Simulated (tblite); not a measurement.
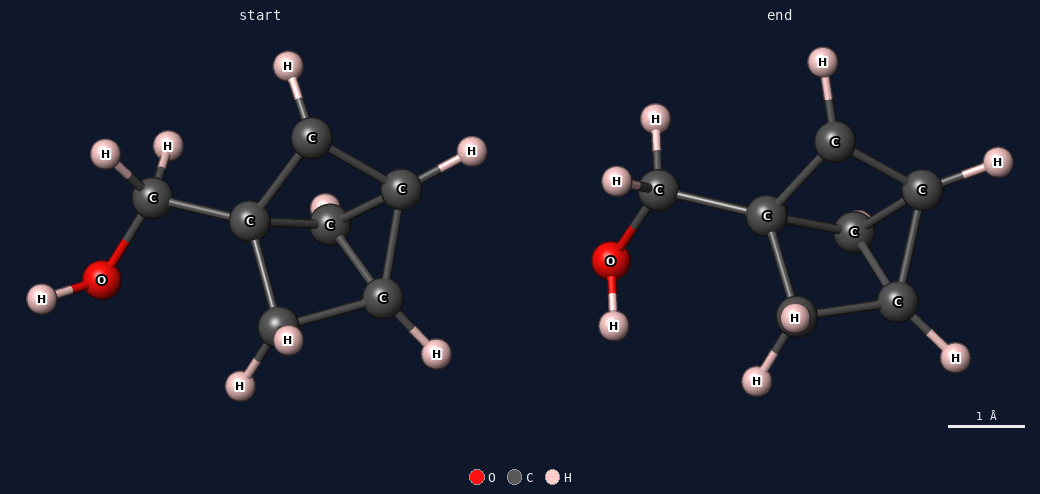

The structure of C₇H₉O (multiplicity 2) before (left) and after (right) a relaxation, at one scale.

Style: ball-and-stick. Shown face on.

These are results of GFN2-xTB geometry optimisation, gas phase (tblite 0.8.0), not measurements. 

Summarise the run.

Answer. The largest move after the best rigid fit is that of an H atom, 0.86 Å. By element the largest moves are H 0.86 Å, O 0.38 Å, C 0.25 Å. Among the contacts that change: C–C 1.490 → 1.568 Å, C–C 1.468 → 1.529 Å, C–C 1.524 → 1.468 Å, C–C 1.456 → 1.510 Å. Among the angles between lasting bonds that change: C–C–H 108.1° → 125.6°, C–C–C 110.9° → 126.8°, C–C–C 117.2° → 102.1°. Groups turn about C–O by about 50°. The energy falls by 32.7 kcal/mol in 83 geometry steps. Cost: 1.5 s on 1 thread of Intel(R) Xeon(R) Processor @ 2.50GHz (shared host).
